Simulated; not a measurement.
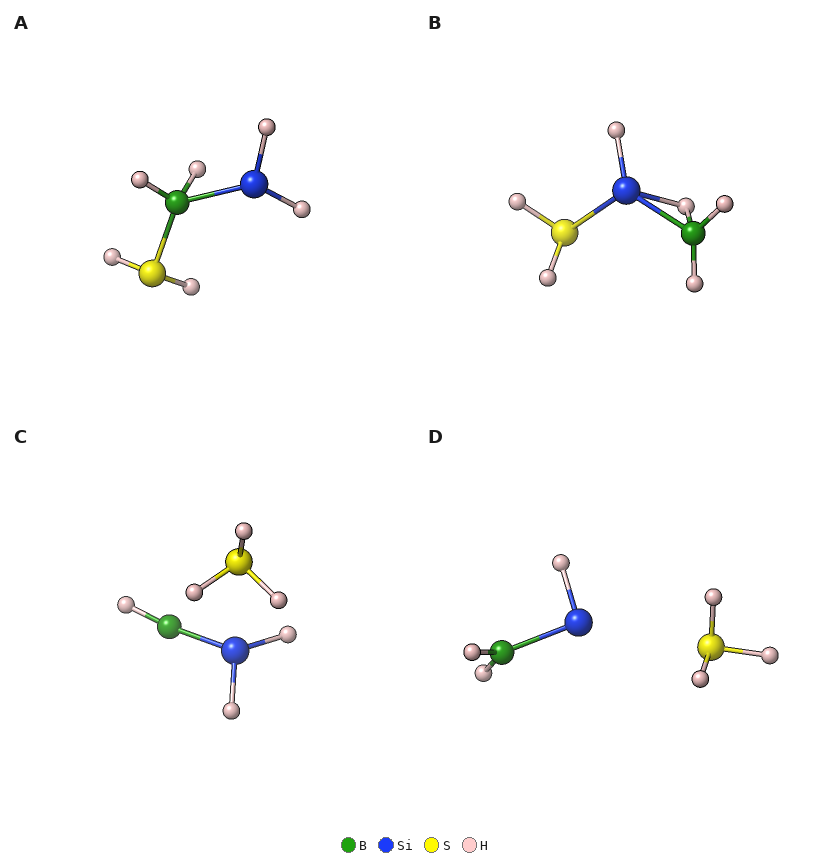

4 stationary structures of one formula. State: charge +1, singlet. Geometries: PBE-D4/def2-SVP. Electronic energies: PBE-D4/def2-SVP, without zero-point energy. No frequency run is at hand to confirm each as a minimum. Each is one conformer, not always the lowest.

> Which structure is the most stable?

A is lowest; B lies 11.5 kcal/mol above it, D lies 65.3 kcal/mol above it, C lies 75.7 kcal/mol above it.

Cost: 4 timed runs behind this (inputs of 9 atoms) needed 13 to 39 s of wall time each, on 2 threads of Arm Neoverse V1. The hosts were shared, so the times are rough. The program was a development build.
